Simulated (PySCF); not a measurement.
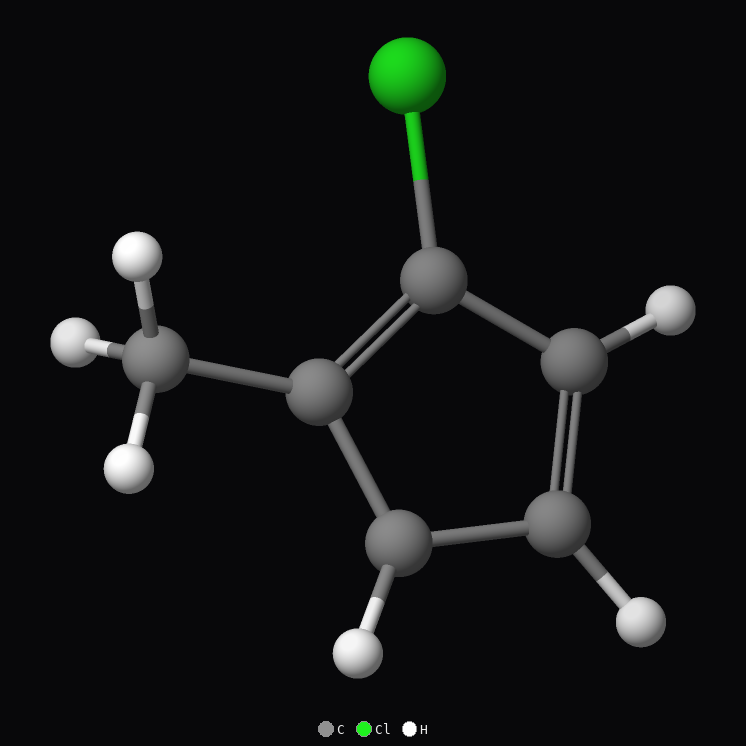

The picture shows a molecular structure as a ball-and-stick model. Multiple sticks mark multiple bonds (one Kekulé form).

Charge −1, singlet. Geometry: a frame of a GFN2-xTB molecular-dynamics simulation, not a minimum.

What does the picture show?

Formula C6H6Cl(-). SMILES: `Cc1[cH-]ccc1Cl`. Independent rings (smallest set): 1 of 5 members, 1 of them aromatic. Among its groups: C–Cl bond. Coordination, clear cases only: 1 C tetrahedral; 4 C trigonal planar.

Cost: the PBE0/pcSseg-1 NMR shielding run behind this (13 atoms in its input) took 43 s of wall time on one thread (processor not recorded).
